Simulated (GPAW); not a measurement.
# 2H-MoSSe monolayer: simulated STM images

Aim: Tersoff-Hamann images of 2H-MoSSe monolayer at several biases.

Program: GPAW 26.7.0. Level of theory: GPAW, PAW setups; layer in a repeated cell with vacuum, relaxation of atoms and in-plane cell, in the first sound run; inputs show where later runs differ. Results are calculated unless marked as measured.

### 1. The structure

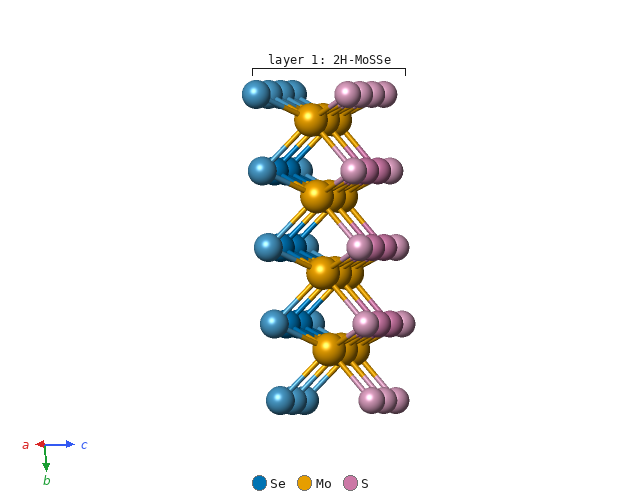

The starting structure, seen from the side, with the c axis across the page (selenium blue, molybdenum orange, sulfur pink). 2×3×1 cells are drawn. Some periodic images of atoms are drawn too.

The cell holds 3 atoms: 1 Se, 1 Mo and 1 S. Cell: a = 3.250 Å, b = 3.250 Å, c = 21.393 Å, α = 90.0°, β = 90.0°, γ = 120.0°. Vacuum lies along c.

### 2. Relaxation

The atoms are relaxed first, since the surface dipole, and with it the work function, follows the positions of the outer layers.

run.py

```python
import json
import numpy as np
from ase import Atoms
from ase.filters import FrechetCellFilter
from ase.optimize import BFGS
from gpaw import GPAW, PW

slab = Atoms(
    ['Se', 'Mo', 'S'],
    positions=[
        [-0.00000, 1.87639, 9.00000],
        [0.00000, 0.00000, 10.80843],
        [-0.00000, 1.87639, 12.39307]],
    cell=[[3.25, 0.0, 0.0], [-1.625, 2.81458, 0.0], [0.0, 0.0, 21.3931]],
    pbc=[True, True, True])

slab.calc = GPAW(mode=PW(600), xc='PBE', kpts={'size': (12, 12, 1), 'gamma': True},
                 occupations={'name': 'fermi-dirac', 'width': 0.05}, nbands='160%',
                 convergence={'density': 1e-05}, maxiter=200,
                 symmetry={'tolerance': 1e-3}, txt='slab.txt')
result = {}
# The in-plane cell is free; stress needs a cell that repeats along all three vectors
path = []
opt = BFGS(FrechetCellFilter(slab, mask=[1, 1, 0, 0, 0, 1]), maxstep=0.2)
opt.attach(lambda: path.append((slab.get_potential_energy(), slab.positions.tolist(), slab.get_forces().tolist())))
result['relaxed'] = bool(opt.run(fmax=0.02, steps=45))
result['path'] = path
result['cell'] = slab.cell.tolist()
print('in-plane lattice', slab.cell.cellpar().round(4)[[0, 1, 5]])
energy = slab.get_potential_energy()
fermi = slab.calc.get_fermi_level()
v = slab.calc.get_electrostatic_potential().mean((0, 1)) - fermi
n = slab.calc.get_pseudo_density().mean((0, 1))
L = slab.cell[2, 2]
z = np.arange(len(v)) * L / len(v)
low, high = slab.positions[:, 2].min(), slab.positions[:, 2].max()
below, above = np.interp([low - 6.8, high + 6.8], z, v)
slopes = [np.interp(x, z, np.gradient(v, z)) for x in (low - 6.8, high + 6.8)]
eps = np.array([[slab.calc.get_eigenvalues(k, s) for k in range(len(slab.calc.get_ibz_k_points()))]
                for s in range(slab.calc.get_number_of_spins())]) - fermi
top, bottom = eps[eps < 0].max(), eps[eps > 0].min()
dipole = slab.get_dipole_moment()[2]
print(f'energy {energy:.4f} eV, Fermi level {fermi:.4f} eV, dipole {dipole:.5f} e A')
print(f'potential 6.8 A off the faces, from the Fermi level: lower {below:.4f} eV, upper {above:.4f} eV')
print(f'slope of the potential there: lower {slopes[0]:.5f}, upper {slopes[1]:.5f} eV/A')
print(f'nearest levels on the mesh: {top:.4f} and {bottom:.4f} eV')
print('magnetic moment', round(slab.get_magnetic_moment(), 3))
result.update(energy=energy, fermi=fermi, dipole=dipole, below=below, above=above, slopes=slopes, edges=[top, bottom],
              z=z.tolist(), v=v.tolist(), n=n.tolist(), positions=slab.positions.tolist(),
              forces=slab.get_forces(apply_constraint=False).tolist(), moments=slab.get_magnetic_moments().tolist())
json.dump(result, open('result.json', 'w'))
```

Command:

```console
$ OMP_NUM_THREADS=1 OPENBLAS_NUM_THREADS=1 python run.py
```

The log of the run:

```text
Step          Energy          fmax
BFGS:    0      -21.080483        1.417399
BFGS:    1      -21.124888        1.073108
BFGS:    2      -21.178900        0.272143
BFGS:    3      -21.181573        0.153515
BFGS:    4      -21.183053        0.115865
BFGS:    5      -21.184834        0.135967
BFGS:    6      -21.185564        0.108325
BFGS:    7      -21.185860        0.032620
BFGS:    8      -21.185883        0.004737
in-plane lattice [  3.2506   3.2506 120.    ]
energy -21.1859 eV, Fermi level -0.9646 eV, dipole -0.05083 e A
potential 6.8 A off the faces, from the Fermi level: lower 4.7504 eV, upper 4.9650 eV
slope of the potential there: lower -0.04707, upper -0.04705 eV/A
nearest levels on the mesh: -0.7972 and 0.7488 eV
magnetic moment 0.0
```

The job ended after 5.4 min (1 thread of Arm Neoverse V2, shared host; peak memory 0.43 GiB).

This step gave:

* dipole along the normal: -0.05083 e·Å
* levels nearest the Fermi level on the mesh: -0.7972, 0.7488 eV from the Fermi level

Electrostatic potential energy of an electron (without an applied field's), less the Fermi level, planar mean against z:

| z (Å) | electrostatic potential energy of an electron (without an applied field's), less the Fermi level, planar mean (eV) |
| --- | --- |
| 0 | 4.86 |
| 1 | 4.81 |
| 2 | 4.76 |
| 3 | 4.72 |
| 4 | 4.67 |
| 5 | 4.62 |
| 6 | 4.57 |
| 7 | 4.42 |
| 8 | 2.33 |
| 9 | -20.9 |
| 10 | -5.87 |
| 11 | -19.2 |
| 12 | -11.7 |
| 13 | -0.451 |
| 14 | 4.95 |
| 15 | 5.15 |
| 16 | 5.11 |
| 17 | 5.06 |
| 18 | 5.02 |
| 19 | 4.97 |
| 20 | 4.92 |
| 21 | 4.88 |

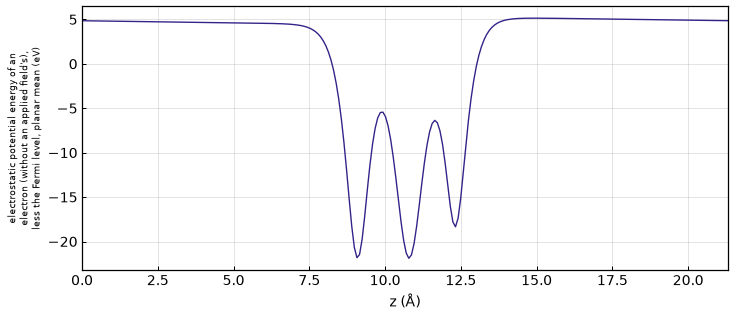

Electrostatic potential energy of an electron (without an applied field's), less the Fermi level, planar mean against z.

Table of pseudo valence density, planar mean by z:

| z (Å) | pseudo valence density, planar mean (e/Å³) |
| --- | --- |
| 5 | 1.4e-5 |
| 6 | 2.7e-4 |
| 7 | 0.00524 |
| 8 | 0.106 |
| 9 | 0.253 |
| 10 | 0.442 |
| 11 | 1.26 |
| 12 | 0.490 |
| 13 | 0.255 |
| 14 | 0.0139 |
| 15 | 6.2e-4 |
| 16 | 3.2e-5 |

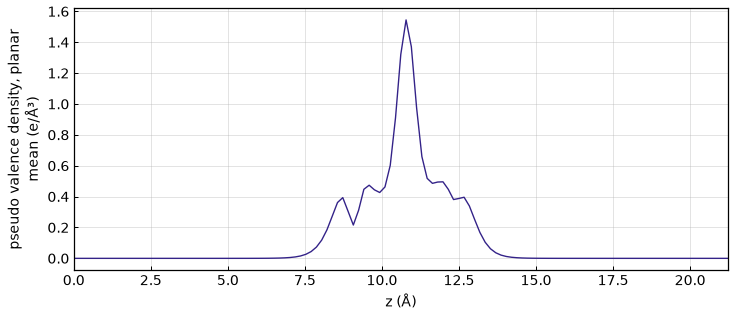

Pseudo valence density, planar mean against z.

The relaxation lowered the energy of the cell by 0.105 eV (energies extrapolated to zero smearing; the optimiser's log prints free energies). The largest force left on a free atom is 0.0047 eV/Å.

### 3. Plane waves, PBE

The work function is the vacuum plateau of the electrostatic potential less the Fermi level; a dipole layer lets the two faces have plateaus of their own.

This step: GPAW, PAW setups; slab in vacuum (GPAW 26.7.0).

The cell differs from the one that the last finished run ended in (c 21.393 → 21.233 Å).

run.py

```python
import json
import numpy as np
from ase import Atoms
from ase.dft.stm import STM
from gpaw import GPAW, PW

slab = Atoms(
    ['Se', 'Mo', 'S'],
    positions=[
        [-0.00000, 1.87672, 9.00000],
        [-0.00000, 0.00000, 10.70435],
        [-0.00000, 1.87672, 12.23266]],
    cell=[[3.25058, -0.0, 0.0], [-1.62529, 2.81508, 0.0], [0.0, 0.0, 21.2327]],
    pbc=[True, True, False])

slab.calc = GPAW(mode=PW(400), xc='PBE', kpts={'size': (12, 12, 1), 'gamma': True},
                 occupations={'name': 'fermi-dirac', 'width': 0.05}, nbands='160%',
                 convergence={'density': 1e-05}, maxiter=200,
                 poissonsolver={'dipolelayer': 'xy'},
                 symmetry={'tolerance': 1e-3}, txt='slab.txt')
result = {}
energy = slab.get_potential_energy()
fermi = slab.calc.get_fermi_level()
v = slab.calc.get_electrostatic_potential().mean((0, 1)) - fermi
n = slab.calc.get_pseudo_density().mean((0, 1))
L = slab.cell[2, 2]
z = np.arange(len(v)) * L / len(v)
low, high = slab.positions[:, 2].min(), slab.positions[:, 2].max()
below, above = np.interp([low - 6.8, high + 6.8], z, v)
slopes = [np.interp(x, z, np.gradient(v, z)) for x in (low - 6.8, high + 6.8)]
eps = np.array([[slab.calc.get_eigenvalues(k, s) for k in range(len(slab.calc.get_ibz_k_points()))]
                for s in range(slab.calc.get_number_of_spins())]) - fermi
top, bottom = eps[eps < 0].max(), eps[eps > 0].min()
dipole = slab.get_dipole_moment()[2]
print(f'energy {energy:.4f} eV, Fermi level {fermi:.4f} eV, dipole {dipole:.5f} e A')
print(f'potential 6.8 A off the faces, from the Fermi level: lower {below:.4f} eV, upper {above:.4f} eV')
print(f'slope of the potential there: lower {slopes[0]:.5f}, upper {slopes[1]:.5f} eV/A')
print(f'nearest levels on the mesh: {top:.4f} and {bottom:.4f} eV')
print('magnetic moment', round(slab.get_magnetic_moment(), 3))
result.update(energy=energy, fermi=fermi, dipole=dipole, below=below, above=above, slopes=slopes, edges=[top, bottom],
              z=z.tolist(), v=v.tolist(), n=n.tolist(), positions=slab.positions.tolist(),
              forces=slab.get_forces(apply_constraint=False).tolist(), moments=slab.get_magnetic_moments().tolist())

# Images need the states of the whole zone, up to time reversal
slab.calc = slab.calc.fixed_density(symmetry={'point_group': False}, txt='states.txt', nbands='220%',
                                    convergence={'bands': 'CBM+0.8'})
stm = STM(slab)
result['stm'] = []
for bias in [-0.5, 0.5]:
    height = high + 3.0
    current = stm.get_averaged_current(bias, height)
    x, y, h = stm.scan(bias, current)
    i, f = divmod(height / L * stm.ldos.shape[2], 1)
    I = abs((1 - f) * stm.ldos[:, :, int(i)] + f * stm.ldos[:, :, int(i) + 1])
    print(f'bias {bias} V: mean current at 3.0 A {current:.4e}, corrugation {np.ptp(h):.4f} A')
    result['stm'].append(dict(bias=bias, current=current, h=(h - high).tolist(), I=I.tolist()))
json.dump(result, open('result.json', 'w'))
```

The log of the run:

```text
energy -21.1381 eV, Fermi level -0.9367 eV, dipole -0.03815 e A
potential 6.8 A off the faces, from the Fermi level: lower 4.4825 eV, upper 5.2390 eV
slope of the potential there: lower -0.00002, upper 0.00003 eV/A
nearest levels on the mesh: -0.7952 and 0.7475 eV
magnetic moment 0.0
bias -0.5 V: mean current at 3.0 A 0.0000e+00, corrugation 0.0000 A
bias 0.5 V: mean current at 3.0 A 0.0000e+00, corrugation 0.0000 A
```

Run time: 90 s. Hardware: 1 thread; peak memory 0.41 GiB.

Numbers from this step:

* dipole along the normal: -0.03815 e·Å
* levels nearest the Fermi level on the mesh: -0.7952, 0.7475 eV from the Fermi level
* upper work function: 5.239 eV
* lower work function: 4.483 eV
* upper ionisation energy: 6.034 eV

Electrostatic potential energy of an electron (without an applied field's), less the Fermi level, planar mean against z:

```
z (Å)  electrostatic potential energy of an electron (without an applied field's), less the Fermi level, planar mean (eV)
    0                                                                                                                4.86
    2                                                                                                                4.48
    4                                                                                                                4.48
    6                                                                                                                4.47
    8                                                                                                                1.67
   10                                                                                                               -6.93
   12                                                                                                               -14.3
   14                                                                                                                5.05
   16                                                                                                                5.24
   18                                                                                                                5.24
   20                                                                                                                5.24
```

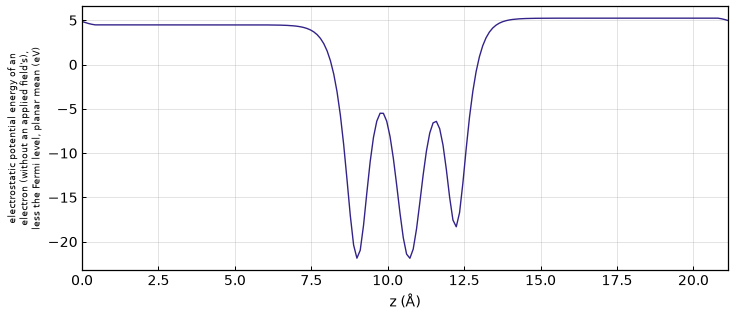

Electrostatic potential energy of an electron (without an applied field's), less the Fermi level, planar mean, plotted against z.

Pseudo valence density, planar mean against z:

```csv
z (Å),"pseudo valence density, planar mean (e/Å³)"
5,1.8e-5
6,3.7e-4
7,0.00720
8,0.135
9,0.259
10,0.471
11,1.06
12,0.463
13,0.210
14,0.0108
15,4.7e-4
16,2.4e-5
```

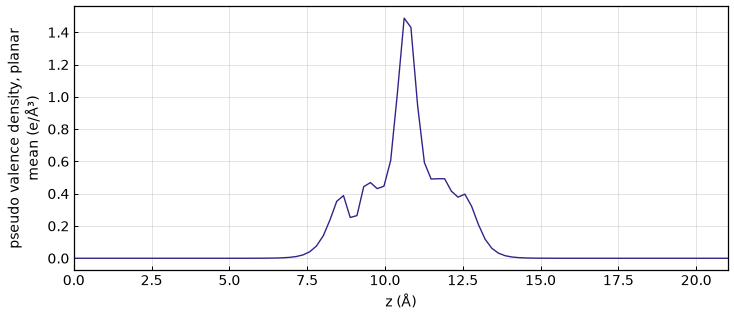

Pseudo valence density, planar mean, plotted against z.

The layer is gapped, so the Fermi level lies somewhere inside the gap, set by smearing and numerics, and these work functions are no property of the material; the band edges below the vacuum level are. The potential is flat to 3.2e-5 eV/Å where it is read, so the vacuum is wide enough. At -0.5 and 0.5 V the search found no usable constant-current contour near the set height, since the window lies inside the gap and carries no current, so the printed corrugation is no image; it is left out.

### 4. A changed run

One more run, with changed settings.

run.py: that of step 3 with these lines changed.

```diff
@@ -3,4 +3,3 @@
 from ase import Atoms
-from ase.dft.stm import STM
-from gpaw import GPAW, PW
+from gpaw import GPAW
 
@@ -15,5 +14,5 @@
 
-slab.calc = GPAW(mode=PW(400), xc='PBE', kpts={'size': (12, 12, 1), 'gamma': True},
+slab.calc = GPAW(mode='fd', h=0.4, xc='PBE', kpts={'size': (12, 12, 1), 'gamma': True},
                  occupations={'name': 'fermi-dirac', 'width': 0.05}, nbands='160%',
-                 convergence={'density': 1e-05}, maxiter=200,
+                 convergence={'density': 1e-05}, maxiter=75,
                  poissonsolver={'dipolelayer': 'xy'},
@@ -42,16 +41,2 @@
               forces=slab.get_forces(apply_constraint=False).tolist(), moments=slab.get_magnetic_moments().tolist())
-
-# Images need the states of the whole zone, up to time reversal
-slab.calc = slab.calc.fixed_density(symmetry={'point_group': False}, txt='states.txt', nbands='220%',
-                                    convergence={'bands': 'CBM+0.8'})
-stm = STM(slab)
-result['stm'] = []
-for bias in [-0.5, 0.5]:
-    height = high + 3.0
-    current = stm.get_averaged_current(bias, height)
-    x, y, h = stm.scan(bias, current)
-    i, f = divmod(height / L * stm.ldos.shape[2], 1)
-    I = abs((1 - f) * stm.ldos[:, :, int(i)] + f * stm.ldos[:, :, int(i) + 1])
-    print(f'bias {bias} V: mean current at 3.0 A {current:.4e}, corrugation {np.ptp(h):.4f} A')
-    result['stm'].append(dict(bias=bias, current=current, h=(h - high).tolist(), I=I.tolist()))
 json.dump(result, open('result.json', 'w'))
```

The log of the run:

```text
energy -17.4683 eV, Fermi level -4.9643 eV, dipole -0.03969 e A
potential 6.8 A off the faces, from the Fermi level: lower 4.5718 eV, upper 5.3569 eV
slope of the potential there: lower 0.00000, upper 0.00000 eV/A
nearest levels on the mesh: -0.7513 and 0.6987 eV
magnetic moment 0.0
```

The job ended after 14 s (1 thread; peak memory 0.15 GiB).

The run finished. A setting was moved off its sound value on purpose, so it serves as a test and not as the result.

The fault put into the input: a grid far too coarse (mode = "fd" and h = 0.4).

Side by side:

```
                     quantity   this run  sound run  difference
dipole along the normal (e·Å)  -0.039690  -0.038151    -0.00154
     upper work function (eV)     5.3569     5.2390       0.118
     lower work function (eV)     4.5718     4.4825      0.0892
 upper ionisation energy (eV)     6.1082     6.0342      0.0740
```

The two runs differ clearly in the upper work function: 5.36 eV against 5.24 eV.

### 5. Outcome

```
work function, upper and lower face (Fermi level placed in the gap by the smearing) : 5.239 and 4.483 eV
ionisation energy from the upper face (highest filled level on the mesh)            : 6.03 eV
electron affinity from the upper face (lowest empty Kohn-Sham level on the mesh)    : 4.49 eV
dipole along the normal                                                             : -0.0382 e Å
```

In words: With plane waves and PBE the ionisation energy from the upper face is 6.03 eV and the Kohn-Sham electron affinity 4.49 eV. The two faces differ by 0.76 eV, the step that the slab's dipole makes (e p/(ε0 A) gives 0.75 eV), so the dipole layer is needed. The levels nearest the Fermi level on the mesh lie 1.54 eV apart, so the slab is gapped there: the smearing puts the Fermi level inside the gap, and from either face the ionisation energy is the work function plus 0.80 eV. Both are Kohn-Sham levels on the mesh, and semilocal gaps are too small, so the affinity tends to come out too large and the ionisation energy too small. The relaxation of atoms and cell ran in a fully periodic cell without the dipole layer, so the atoms of this polar layer felt a small spurious field. The layer's cell and atoms come from the relaxation; spin-orbit coupling and temperature are left out.

[Logs are printed without paths, hosts, clocks, repeated set-up lines and the standing remarks that a program may print on its own settings, such as how far it seeks lower states.]

[Hosts, paths, dates, database ids (printed as entryN), source tags and the programs' standing remarks are cut or masked in the printed files.]
